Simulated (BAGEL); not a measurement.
**HF/6-31G(d) (density fitting with qzvpp-jkfit, spherical functions) run of CH3FO2S (SMILES O=[SH](=O)CF)**

Aim: the vertical ionisation energy of CH3FO2S at HF/6-31G* (density fitting with qzvpp-jkfit, spherical functions), from 2 runs. 

The calculation is run with BAGEL 1.2.2.

9 further runs of the same task are left out: 9 that didn't finish. Runs told in other sessions of the task aren't counted.

**1. Starting point**

CH3FO2S: 8 atoms, total charge 0, spin state singlet. SMILES: `O=[SH](=O)CF`. Geometry: relaxed at GFN2-xTB. This is one conformer, not always the lowest.

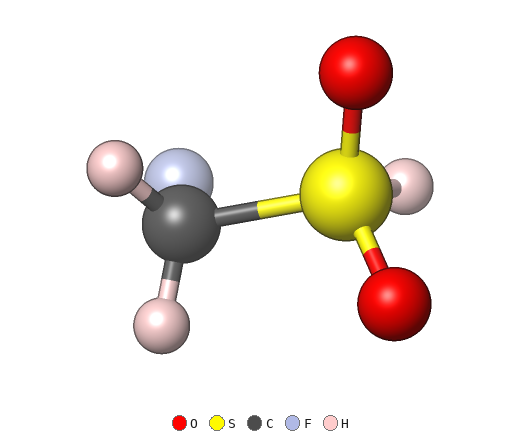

The structure, seen from a chosen angle (oxygen red, sulfur yellow, carbon dark grey, fluorine light blue, hydrogen pink).

**2. The energy at HF/6-31G(d) (density fitting with qzvpp-jkfit, spherical functions)**

input.json

```json
{ "bagel" : [

{
  "title" : "molecule",
  "basis" : "6-31gs.json",
  "df_basis" : "qzvpp-jkfit",
  "angstrom" : true,
  "geometry" : [
    { "atom" : "O", "xyz" : [   -0.191440,   -0.779250,    1.778960 ] },
    { "atom" : "S", "xyz" : [    0.383340,    0.104860,    0.818060 ] },
    { "atom" : "O", "xyz" : [    1.803460,    0.241710,    0.746000 ] },
    { "atom" : "C", "xyz" : [   -0.291390,   -0.249290,   -0.858810 ] },
    { "atom" : "F", "xyz" : [   -1.349730,    0.588670,   -0.970610 ] },
    { "atom" : "H", "xyz" : [   -0.164370,    1.369290,    1.029430 ] },
    { "atom" : "H", "xyz" : [   -0.639710,   -1.280130,   -0.926400 ] },
    { "atom" : "H", "xyz" : [    0.449840,    0.004140,   -1.616630 ] }
  ]
},
{ "title" : "hf" },
{ "title" : "print", "file" : "orbitals.molden", "orbitals" : true }

]}
```

The basis set 6-31G* is read from a file made from the Basis Set Exchange's data (not shown).

Started as:

```bash
BAGEL_NUM_THREADS=1 BAGEL input.json > input.out
```

The program printed:

```text
* using 1 threads per process

  ===============================================================
  ===============================================================

  *** Geometry ***

  { "atom" : "O", "xyz" : [     -0.361769,     -1.472569,      3.361747 ] },
  { "atom" : "S", "xyz" : [      0.724408,      0.198157,      1.545909 ] },
  { "atom" : "O", "xyz" : [      3.408045,      0.456766,      1.409736 ] },
  { "atom" : "C", "xyz" : [     -0.550647,     -0.471090,     -1.622916 ] },
  { "atom" : "F", "xyz" : [     -2.550620,      1.112425,     -1.834187 ] },
  { "atom" : "H", "xyz" : [     -0.310614,      2.587583,      1.945341 ] },
  { "atom" : "H", "xyz" : [     -1.208877,     -2.419095,     -1.750642 ] },
  { "atom" : "H", "xyz" : [      0.850074,      0.007823,     -3.054988 ] },

  Number of auxiliary basis functions:      488

  Since a DF basis is specified, we compute 2- and 3-index integrals:
    o Being stored without compression. Storage requirement is 0.025 GB

  Number of basis functions:       80
  Number of electrons      :       50

    * METHOD: MOLECULE                             0.23

  *** RHF ***

  === Nuclear Repulsion ===
   265.0770870964

      * DIIS with orbital gradients will be used.

  === RHF iteration (6-31gs.json) ===
      0       -685.75115253          0.02836612           0.08
      1       -685.93857674          0.02202080           0.08
      2       -686.15868202          0.00162042           0.07
      3       -686.16040848          0.00050813           0.08
      4       -686.16055281          0.00011057           0.08
      5       -686.16056302          0.00004111           0.07
      6       -686.16056428          0.00001577           0.08
      7       -686.16056458          0.00000529           0.08
      8       -686.16056460          0.00000279           0.07
      9       -686.16056461          0.00000071           0.08
     10       -686.16056461          0.00000030           0.07
     11       -686.16056461          0.00000011           0.07
     12       -686.16056461          0.00000005           0.08
     13       -686.16056461          0.00000002           0.07
     14       -686.16056461          0.00000001           0.08
    * SCF iteration converged.

    * Permanent dipole moment:
           (    0.526528,    -0.315837,     1.237081) a.u.

    * METHOD: HF                                   1.32

    * METHOD: PRINT                                0.01

  ===============================================================
```

It took 1.7 s on 1 thread of Arm Neoverse V2, shared host; peak memory 0.11 GiB.

**3. The doublet cation at the same level**

calc.json

```json
{ "bagel": [

{
  "title": "molecule",
  "basis": "6-31gs.json",
  "df_basis": "qzvpp-jkfit",
  "angstrom": true,
  "geometry": [
    { "atom": "O", "xyz": [   -0.191440,   -0.779250,    1.778960 ] },
    { "atom": "S", "xyz": [    0.383340,    0.104860,    0.818060 ] },
    { "atom": "O", "xyz": [    1.803460,    0.241710,    0.746000 ] },
    { "atom": "C", "xyz": [   -0.291390,   -0.249290,   -0.858810 ] },
    { "atom": "F", "xyz": [   -1.349730,    0.588670,   -0.970610 ] },
    { "atom": "H", "xyz": [   -0.164370,    1.369290,    1.029430 ] },
    { "atom": "H", "xyz": [   -0.639710,   -1.280130,   -0.926400 ] },
    { "atom": "H", "xyz": [    0.449840,    0.004140,   -1.616630 ] }
  ]
},
{
  "title": "rohf",
  "charge": 1,
  "nopen": 1
},
{
  "title": "print",
  "file": "orbitals.molden",
  "orbitals": true
}

]}
```

The basis set 6-31G* is read from a file made from the Basis Set Exchange's data (not shown).

Started as:

```bash
BAGEL_NUM_THREADS=1 BAGEL calc.json > calc.out
```

The program printed:

```text
* using 1 threads per process

  ===============================================================
  ===============================================================

  *** Geometry ***

  { "atom" : "O", "xyz" : [     -0.361769,     -1.472569,      3.361747 ] },
  { "atom" : "S", "xyz" : [      0.724408,      0.198157,      1.545909 ] },
  { "atom" : "O", "xyz" : [      3.408045,      0.456766,      1.409736 ] },
  { "atom" : "C", "xyz" : [     -0.550647,     -0.471090,     -1.622916 ] },
  { "atom" : "F", "xyz" : [     -2.550620,      1.112425,     -1.834187 ] },
  { "atom" : "H", "xyz" : [     -0.310614,      2.587583,      1.945341 ] },
  { "atom" : "H", "xyz" : [     -1.208877,     -2.419095,     -1.750642 ] },
  { "atom" : "H", "xyz" : [      0.850074,      0.007823,     -3.054988 ] },

  Number of auxiliary basis functions:      488

  Since a DF basis is specified, we compute 2- and 3-index integrals:
    o Being stored without compression. Storage requirement is 0.025 GB

  Number of basis functions:       80
  Number of electrons      :       50

    * METHOD: MOLECULE                             0.24

  *** Open-shell HF ***

  === Nuclear Repulsion ===
   265.0770870964

      * DIIS with orbital gradients will be used.

  === ROHF iteration (6-31gs.json) ===
      0       -685.26325683          0.06063436           0.16
      1       -685.42273279          0.05163936           0.15
      2       -685.52875179          0.04103204           0.15
      3       -685.72503407          0.00198240           0.16
      4       -685.72610648          0.00108145           0.15
      5       -685.72678884          0.00070010           0.15
      6       -685.72716912          0.00041630           0.16
      7       -685.72739720          0.00039417           0.15
      8       -685.72752913          0.00031147           0.15
      9       -685.72762371          0.00039431           0.16
     10       -685.72753775          0.00030365           0.15
     11       -685.72742758          0.00014338           0.16
     12       -685.72742659          0.00009026           0.16
     13       -685.72743034          0.00007225           0.15
     14       -685.72743621          0.00004363           0.16
     15       -685.72743822          0.00002720           0.16
     16       -685.72743996          0.00002617           0.15
     17       -685.72744184          0.00002043           0.15
     18       -685.72744522          0.00001069           0.15
     19       -685.72744486          0.00000824           0.16
     20       -685.72744382          0.00000531           0.15
     21       -685.72744398          0.00000517           0.15
     22       -685.72744396          0.00000412           0.15
     23       -685.72744401          0.00000414           0.16
     24       -685.72744405          0.00000345           0.15
     25       -685.72744412          0.00000357           0.15
     26       -685.72744410          0.00000339           0.15
     27       -685.72744405          0.00000395           0.16
     28       -685.72744409          0.00000233           0.15
     29       -685.72744405          0.00000214           0.15
     30       -685.72744408          0.00000127           0.15
     31       -685.72744399          0.00000066           0.15
     32       -685.72744402          0.00000051           0.16
     33       -685.72744403          0.00000044           0.15
     34       -685.72744402          0.00000047           0.15
     35       -685.72744405          0.00000039           0.15
     36       -685.72744405          0.00000044           0.14
     37       -685.72744407          0.00000040           0.16
     38       -685.72744407          0.00000037           0.15
     39       -685.72744407          0.00000022           0.15
     40       -685.72744406          0.00000012           0.16
     41       -685.72744405          0.00000007           0.15
     42       -685.72744406          0.00000006           0.15
     43       -685.72744406          0.00000005           0.16
     44       -685.72744406          0.00000004           0.15
     45       -685.72744406          0.00000004           0.15
     46       -685.72744406          0.00000004           0.16
     47       -685.72744407          0.00000004           0.16
     48       -685.72744406          0.00000004           0.15
     49       -685.72744407          0.00000004           0.15
     50       -685.72744406          0.00000003           0.15
     51       -685.72744407          0.00000003           0.15
     52       -685.72744406          0.00000003           0.16
     53       -685.72744407          0.00000003           0.15
     54       -685.72744407          0.00000002           0.15
     55       -685.72744407          0.00000002           0.15
     56       -685.72744407          0.00000001           0.15
    * SCF iteration converged.

    * S^2 (ROHF) is 0.7500

    * Permanent dipole moment:
           (    0.229161,    -0.338960,     0.964616) a.u.

    * METHOD: ROHF                                 8.90

    * METHOD: PRINT                                0.01

  ===============================================================
```

Wall time 9.3 s (1 thread of Arm Neoverse V2, shared host); peak memory 0.11 GiB.

**4. Results**

At HF/6-31G* (density fitting with qzvpp-jkfit, spherical functions):

| quantity | value |
| --- | --- |
| singlet CH3FO2S: total energy | -686.16056 Eh |
| singlet CH3FO2S: dipole moment | 3.51 D |
| singlet CH3FO2S: HOMO energy | -12.61 eV |
| singlet CH3FO2S: LUMO energy | 4.26 eV |
| singlet CH3FO2S: HOMO–LUMO gap | 16.87 eV |
| doublet cation: total energy | -685.72744 Eh |
| doublet cation: ⟨S²⟩ | 0.750 |
| vertical ionisation energy (to the doublet cation) | 11.786 eV |

What this shows: Removing an electron at fixed nuclei costs 11.79 eV (1137 kJ/mol). −ε(HOMO) before ionisation, 12.61 eV, is 0.83 eV above this ionisation energy.
